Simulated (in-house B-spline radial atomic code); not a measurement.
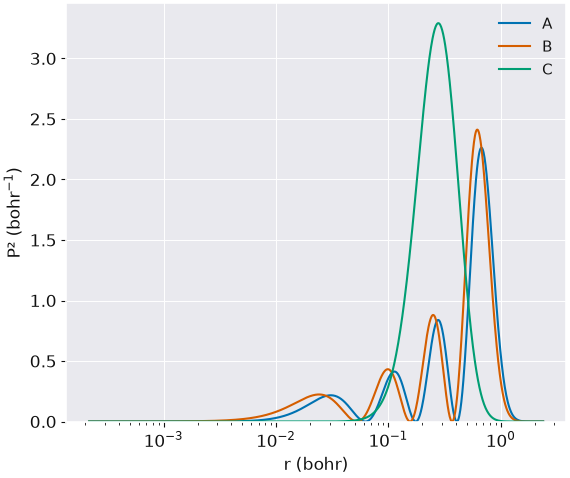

The uranium ion U²⁹⁺ in the configuration [Kr] 4d10 4f13 5s2 5p2 (4f5/2: 6, 4f7/2: 7, 5p1/2: 0.6667, 5p3/2: 1.3333). Computed with an in-house B-spline radial code: Dirac-Hartree-Fock, average of configuration, Fermi nucleus, basis-set limit.

The plot shows the radial probability densities P² (large components) of 5p1/2, 5p3/2 and 4f5/2.

Q: Which curve belongs to which orbital?

Answer: A is 5p3/2; B is 5p1/2; C is 4f5/2. 4f5/2: outer maximum at 0.278 bohr, ⟨r⟩ = 0.336 bohr, 0 nodes, eigenvalue −1196 eV; 5p1/2: outer maximum at 0.618 bohr, ⟨r⟩ = 0.629 bohr, 3 nodes, eigenvalue −963.7 eV; 5p3/2: outer maximum at 0.672 bohr, ⟨r⟩ = 0.680 bohr, 3 nodes, eigenvalue −890.6 eV.

Run time: the calculation behind this took 0.97 s (wall time) on one thread (processor not recorded).
